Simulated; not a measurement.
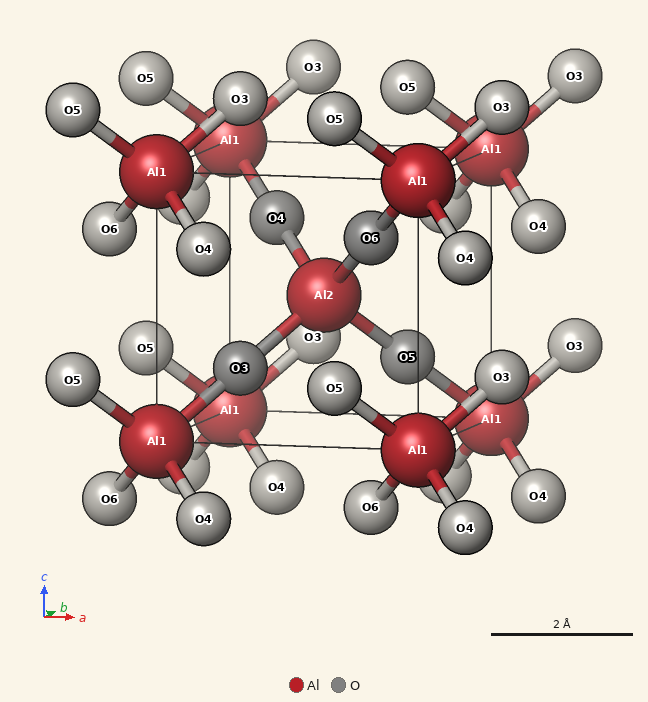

The input geometry of run 1 (ball-and-stick view of the cell of the calculation, seen slightly off an axis; neighbours outside the cell are drawn fainter; atoms are numbered from 1 in the order of the input). Near neighbours in the crystal (not all of them lie inside the picture): Al has 4 O at 1.67 Å; O has 2 Al at 1.67 Å.

## What a change does: single-point calculation on AlO2

System: AlO2 (Pn-3m, 6 atoms in the cell).
Method of run 1: DFT PBE, scalar-relativistic, plane waves, PAW, no spin polarisation.

The structure was made by swapping elements on the sites of another compound; it need not be a known phase. Text and figures count atoms from 1; the logs count them from 0 in places.

The input, run 1:
```yaml
crystal:
  lattice:
    - [3.8598590059, 0.0, 0.0]
    - [0.0, 3.8598590059, 0.0]
    - [0.0, 0.0, 3.8598590059]
  atoms:
    - { symbol: Al, position: [0.0, 0.0, 0.0] }
    - { symbol: Al, position: [0.5, 0.5, 0.5] }
    - { symbol: O, position: [0.25, 0.25, 0.25] }
    - { symbol: O, position: [0.25, 0.75, 0.75] }
    - { symbol: O, position: [0.75, 0.75, 0.25] }
    - { symbol: O, position: [0.75, 0.25, 0.75] }
basis:
  ecutwfc: 420
kpoints:
  mp_grid: { grid: [6, 6, 6] }
hamiltonian:
  xc: pbe
scf:
  occupations: { method: gaussian, width: 0.1 }
  lower_state_search: "off"
output:
  forces: true
  stress: true
  eigenvalues: true
```

Command:
```bash
dft run input.yaml --threads 1 --pin off --max-ram 2560MiB --backend cpu --events-out ev --progress --plain --runs-dir out
```

Hardware: 1 thread of Intel Xeon (Granite Rapids), 192 GiB of memory available, shared host.

Output, shortened to warnings, some set-up lines, iterations and results (run 1):
```
Basis set: ecut = 420 eV, 1141 PW (Γ), exchange–correlation on 54×54×54 points (8 copies of the dense FFT grid, shifted against one another)
Symmetry: 48 space group operations
k-points: 20 of 216
Initial density: superposition of atomic densities (neutral atoms: chi_scale 0, normalization atom), corrected by the library's trained network
[...]
SCF iter   1: F=—  HF=-3344.979243 eV  |F-HF|=—  |Δ(HF+E_count)|=         —  Δρ=2.42e-3  dr2=2.65e-3  ethr=1.77e-3  ⟨swp⟩=5.5  Hψ=2169  notcnv=0  defer=9
SCF iter   2: F=—  HF=-3344.979708 eV  |F-HF|=—  |Δ(HF+E_count)|=   4.65e-4  Δρ=1.15e-3  dr2=5.40e-4  ethr=8.84e-6  ⟨swp⟩=2.6  Hψ=851  notcnv=0  defer=12
SCF iter   3: F=—  HF=-3344.979990 eV  |F-HF|=—  |Δ(HF+E_count)|=   2.83e-4  Δρ=3.28e-4  dr2=4.43e-5  ethr=1.80e-6  ⟨swp⟩=2.8  Hψ=711  notcnv=0  defer=12
SCF iter   4: F=—  HF=-3344.980016 eV  |F-HF|=—  |Δ(HF+E_count)|=   2.64e-5  Δρ=4.55e-5  dr2=6.66e-7  ethr=1.48e-7  ⟨swp⟩=2.5  Hψ=712  notcnv=0  defer=12
SCF iter   5: F=-3344.980018 eV  HF=-3344.980018 eV  |F-HF|=4.41e-8  |Δ(HF+E_count)|=   1.19e-6  Δρ=7.81e-6  dr2=2.68e-8  ethr=2.22e-9  ⟨swp⟩=2.0  Hψ=660  notcnv=0  defer=12
SCF iter   6: F=-3344.980018 eV  HF=-3344.980018 eV  |F-HF|=2.44e-9  |Δ(HF+E_count)|=   4.77e-8  Δρ=1.89e-6  dr2=1.70e-9  ethr=8.94e-11  ⟨swp⟩=6.0  Hψ=1682  notcnv=0
SCF 1 converged in 6 iterations: F = -3344.980018 eV  dr2 = 1.70e-9
SCF converged after 6 iterations
Free energy (F): -3344.980018 eV
Harris-Foulkes:  -3344.980018 eV  (|F-HF|=2.44e-9)
Internal energy: -3344.924594 eV  (E = F + TS)
E sigma→0 (E₀):  -3344.952306 eV
Entropy (-TS):   -0.055423 eV (-9.237 meV/atom)
Fermi energy:    5.040221 eV
--- Per-component energies (eV) ---
  E_band       = -39.172316
  E_kinetic    = 766.439622
  E_local      = -1406.951050  (includes V_loc(G=0)·N_el)
  E_nonlocal   = 217.736917
  E_hartree    = 487.849824
  E_xc         = -377.372145
  E_vxc        = -437.764460  (∫ρ·V_xc dr)
  E_paw        = -1571.233469  (= ΣΔE_a)
  E_vpaw       = -154.342896  (= ΣTr[D̂ρ^β])
  E_aug_tail   = 0.009965  (compensation charges beyond the density's cutoff)
  E_ewald      = -1461.404257
  E_smearing   = -0.055423  (= −TS)
  E_closure    = -0.000000  (closes the sum)
  Σ components = -3344.980018   (vs F -3344.980018, Δ=0.00e0)
--- Forces (eV/Å), atoms counted from 1 ---
  atom   1  Al     0.00000000     0.00000000    -0.00000000
  atom   2  Al    -0.00000000     0.00000000     0.00000000
  atom   3  O      0.00000000    -0.00000000    -0.00000000
  atom   4  O      0.00000000    -0.00000000    -0.00000000
  atom   5  O      0.00000000    -0.00000000     0.00000000
  atom   6  O      0.00000000    -0.00000000     0.00000000
  max |Σ_I F_I| component: 1.16e-18 eV/Å
--- Stress (GPa, compression-positive) ---
       36.403506      -0.000000       0.000000
        0.000000      36.403506       0.000000
        0.000000      -0.000000      36.403506
  P = ⅓ Tr σ = 36.4035 GPa (364.035 kbar)
```

The input of run 2 differs as follows (lines with − go, lines with + come):
```diff
-    - { symbol: O, position: [0.25, 0.25, 0.25] }
-    - { symbol: O, position: [0.25, 0.75, 0.75] }
-    - { symbol: O, position: [0.75, 0.75, 0.25] }
-    - { symbol: O, position: [0.75, 0.25, 0.75] }
+    - { symbol: O, position: [0.25, 0.25, 0.25], spin: 1.0 }
+    - { symbol: O, position: [0.25, 0.75, 0.75], spin: 1.0 }
+    - { symbol: O, position: [0.75, 0.75, 0.25], spin: 1.0 }
+    - { symbol: O, position: [0.75, 0.25, 0.75], spin: 1.0 }
+  populations: true
+magnetization:
+  spin_polarized: true
```

Predict how the results change.

With the same functional and potentials, run 2 lies 46.6 meV per atom lower. The pressure goes from 36.40 to 36.86 GPa. With spin allowed, the absolute moment of the cell comes to 2.06 μB. Exchange favours parallel spins in the open shell, so the polarised state lies below the unpolarised one. The SCF takes 12 iterations against 6. The two runs start from different initial densities, which also moves the count.

Output, shortened to warnings, some set-up lines, iterations and results (run 2):
```
Basis set: ecut = 420 eV, 1141 PW (Γ), exchange–correlation on 54×54×54 points (8 copies of the dense FFT grid, shifted against one another)
Symmetry: 48 space group operations
k-points: 20 of 216
Initial density: superposition of atomic densities (chi_scale 0.1, normalization cell, long waves kept (reshape's long-wave potential 0.00 eV rms))
[...]
SCF iter   1: F=—  HF=-3347.204784 eV  |F-HF|=—  |Δ(HF+E_count)|=         —  Δρ=9.40e-2 (↑3.78e-2 ↓9.40e-2)  dr2=7.40e0  dr2_m=6.81e-1  M=2.000 μB ∫|m|=2.142 μB  β_m=0.30  …
SCF iter   2: F=—  HF=-3345.873945 eV  |F-HF|=—  |Δ(HF+E_count)|=    1.33e0  Δρ=5.91e-2 (↑2.27e-2 ↓5.91e-2)  dr2=2.67e0  dr2_m=3.50e-1  M=2.000 μB ∫|m|=2.118 μB  β_m=0.30  …
SCF iter   3: F=—  HF=-3345.163802 eV  |F-HF|=—  |Δ(HF+E_count)|=   7.10e-1  Δρ=2.59e-2 (↑2.59e-2 ↓2.43e-2)  dr2=2.46e-1  dr2_m=1.93e-1  M=2.000 μB ∫|m|=2.102 μB  β_m=0.30  …
SCF iter   4: F=—  HF=-3345.206777 eV  |F-HF|=—  |Δ(HF+E_count)|=   4.30e-2  Δρ=1.39e-2 (↑1.39e-2 ↓1.35e-2)  dr2=9.71e-3  dr2_m=9.53e-2  M=2.000 μB ∫|m|=2.089 μB  β_m=0.30  …
SCF iter   5: F=—  HF=-3345.233830 eV  |F-HF|=—  |Δ(HF+E_count)|=   2.71e-2  Δρ=1.06e-2 (↑1.06e-2 ↓9.28e-3)  dr2=3.73e-3  dr2_m=4.99e-2  M=2.000 μB ∫|m|=2.080 μB  β_m=0.30  …
SCF iter   6: F=—  HF=-3345.247963 eV  |F-HF|=—  |Δ(HF+E_count)|=   1.41e-2  Δρ=7.09e-3 (↑7.03e-3 ↓7.09e-3)  dr2=1.86e-4  dr2_m=2.62e-2  M=2.000 μB ∫|m|=2.073 μB  β_m=0.30  …
SCF iter   7: F=—  HF=-3345.253467 eV  |F-HF|=—  |Δ(HF+E_count)|=   5.50e-3  Δρ=5.26e-3 (↑5.03e-3 ↓5.26e-3)  dr2=1.03e-4  dr2_m=1.39e-2  M=2.000 μB ∫|m|=2.069 μB  β_m=0.30  …
SCF iter   8: F=—  HF=-3345.256338 eV  |F-HF|=—  |Δ(HF+E_count)|=   2.87e-3  Δρ=3.85e-3 (↑3.66e-3 ↓3.85e-3)  dr2=6.43e-5  dr2_m=7.42e-3  M=2.000 μB ∫|m|=2.067 μB  β_m=0.65  …
SCF iter   9: F=—  HF=-3345.259591 eV  |F-HF|=—  |Δ(HF+E_count)|=   3.25e-3  Δρ=1.38e-4 (↑1.38e-4 ↓1.28e-4)  dr2=2.87e-6  dr2_m=8.67e-6  M=2.000 μB ∫|m|=2.058 μB  β_m=0.82  …
SCF iter  10: F=—  HF=-3345.259616 eV  |F-HF|=—  |Δ(HF+E_count)|=   2.50e-5  Δρ=4.75e-5 (↑4.47e-5 ↓4.75e-5)  dr2=7.79e-7  dr2_m=9.55e-7  M=2.000 μB ∫|m|=2.057 μB  β_m=0.91  …
SCF iter  11: F=-3345.259618 eV  HF=-3345.259618 eV  |F-HF|=5.02e-8  |Δ(HF+E_count)|=   1.84e-6  Δρ=7.86e-6 (↑7.86e-6 ↓7.15e-6)  dr2=7.06e-8  dr2_m=1.01e-8  M=2.000 μB …
SCF iter  12: F=-3345.259618 eV  HF=-3345.259618 eV  |F-HF|=8.74e-9  |Δ(HF+E_count)|=   6.58e-8  Δρ=4.29e-6 (↑4.29e-6 ↓2.78e-6)  dr2=2.14e-8  dr2_m=4.35e-10  M=2.000 μB …
SCF 1 converged in 12 iterations: F = -3345.259618 eV  dr2 = 2.14e-8
SCF converged after 12 iterations
Magnetization: 2.0000 μB (16.0000 up, 14.0000 down)
Absolute magnetization: 2.0587 μB (∫|ρ↑−ρ↓|, with the PAW one-centre terms)
Spin contamination: 0.0058 ħ² per cell (⟨S²⟩ above its minimum at these occupations)
Per-site moments (μB) at R_I (Å): [(-0.001426832697009366, 0.6894392905404572), (-0.0014268326970093815, 0.6894392905404572), (0.40073955969449804, 0.6894392905404572), (0.4007395596944982, 0.6894392905404572), (0.4007395596944979, 0.6894392905404572), (0.4007395596944982, 0.6894392905404572)]
Free energy (F): -3345.259618 eV
Harris-Foulkes:  -3345.259618 eV  (|F-HF|=8.74e-9)
Internal energy: -3345.239624 eV  (E = F + TS)
E sigma→0 (E₀):  -3345.249621 eV
Entropy (-TS):   -0.019994 eV (-3.332 meV/atom)
Fermi energy:    5.340200 eV
--- Per-component energies (eV) ---
  E_band       = -39.275567
  E_kinetic    = 766.723992
  E_local      = -1407.624560  (includes V_loc(G=0)·N_el)
  E_nonlocal   = 218.005786
  E_hartree    = 488.284913
  E_xc         = -377.597198
  E_vxc        = -438.059422  (∫ρ·V_xc dr)
  E_paw        = -1571.638280  (= ΣΔE_a)
  E_vpaw       = -154.895277  (= ΣTr[D̂ρ^β])
  E_aug_tail   = 0.009981  (compensation charges beyond the density's cutoff)
  E_ewald      = -1461.404257
  E_smearing   = -0.019994  (= −TS)
  E_closure    = 0.000000  (closes the sum)
  Σ components = -3345.259618   (vs F -3345.259618, Δ=0.00e0)
--- Forces (eV/Å), atoms counted from 1 ---
  atom   1  Al     0.00000000     0.00000000     0.00000000
  atom   2  Al     0.00000000    -0.00000000     0.00000000
  atom   3  O      0.00000000    -0.00000000     0.00000000
  atom   4  O      0.00000000    -0.00000000     0.00000000
  atom   5  O      0.00000000     0.00000000     0.00000000
  atom   6  O      0.00000000    -0.00000000    -0.00000000
  max |Σ_I F_I| component: 2.31e-18 eV/Å
--- Stress (GPa, compression-positive) ---
       36.858584      -0.000000       0.000000
        0.000000      36.858584       0.000000
        0.000000       0.000000      36.858584
  P = ⅓ Tr σ = 36.8586 GPa (368.586 kbar)
--- Löwdin populations: 6 sites ---
  site symbol       q [e]    m [muB]
     0     Al      1.6131    -0.0410
     1     Al      1.6131    -0.0410
     2      O      6.6418     0.5231
     3      O      6.6418     0.5231
     4      O      6.6418     0.5231
     5      O      6.6418     0.5231
  spilling = 0.006889 (of n_electrons = 30.000000)
```

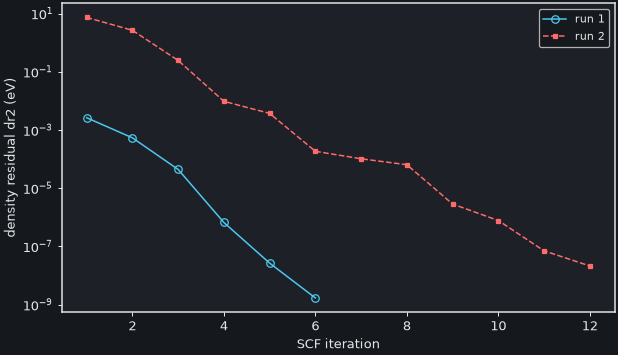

Convergence of the two runs: density residual dr2 against the SCF iteration. Run 1 takes 6 iterations in all, and run 2 takes 12.

The two runs side by side:

| quantity | run 1 | run 2 |
| --- | --- | --- |
| outcome | converged | converged |
| free energy per atom (eV) | −557.4967 | −557.5433 |
| energy per atom, smearing taken to zero (eV) | −557.4921 | −557.5416 |
| gap on the mesh (eV) | 0.00 | 0.00 |
| pressure (GPa) | 36.40 | 36.86 |
| largest force (eV/Å) | 0.000 | 0.000 |
| SCF iterations | 6 | 12 |
| irreducible k-points | 20 | 20 |
| plane waves at Γ | 1141 | 1141 |
| net moment of the cell (μB) | – | 2.00 |
| absolute moment of the cell (μB) | – | 2.06 |
| wall time (shared host) | 0.81 s | 2.6 s |

For run 1: The cell is under a pressure of 36 GPa at this level, so it is not at its equilibrium volume. For run 2: The cell is under a pressure of 37 GPa at this level, so it is not at its equilibrium volume.
